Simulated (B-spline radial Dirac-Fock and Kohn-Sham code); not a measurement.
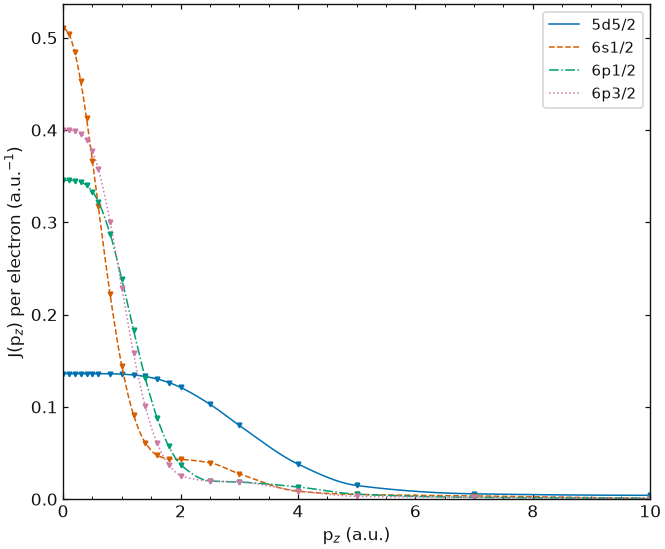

Compton profiles of the subshells 5d5/2, 6s1/2, 6p1/2 and 6p3/2, per electron. It refers to curium in charge state +3 (Cm³⁺), configuration [Rn] 5f7. Computed with a B-spline radial atomic code: the impulse approximation on Dirac–Fock orbitals (average of configuration). Open shells are averaged over j.

Which of them has the largest mean momentum?

5d5/2, ⟨p⟩ = 5.41 a.u.

Which of the subshells shown has the highest J(0), and what does that say?

6s1/2, J(0) = 0.511 a.u.⁻¹. J(0) is half the mean of 1/p, so of those shown it has the most weight at low momentum.
